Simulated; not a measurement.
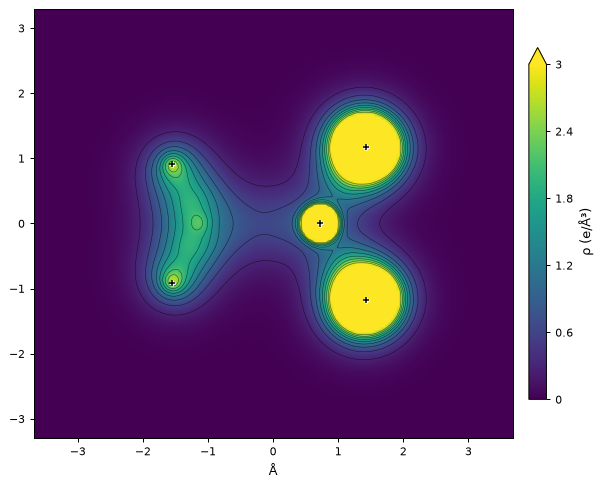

The electron density on a plane through atoms (crosses mark nuclei in the plane).

Computed with RKS PBE0-D4/def2-TZVPP.

Candidates:
A. CH$_{9}$NOSi$_{2}$···H$_{2}$
B. CH$_{5}$ClSn
C. C$_{2}$H$_{5}$BF$_{2}$

### Which candidate gave the map?

Candidate C: C$_{2}$H$_{5}$BF$_{2}$ on the plane of atoms F5, B1 and F6, which holds B, F and H. B–F (1.37 Å): ρ at the midpoint is about 2 e/Å³.

Cost: 3 timed runs behind this (PBE0-D4/def2-TZVPP; inputs of 8 to 16 atoms) took 2.8 to 7 s of wall time each, on 4 to 8 threads of Intel Xeon at 2.5 GHz or Intel Xeon at 2.7 GHz. The hosts were shared, and the program was a development build.
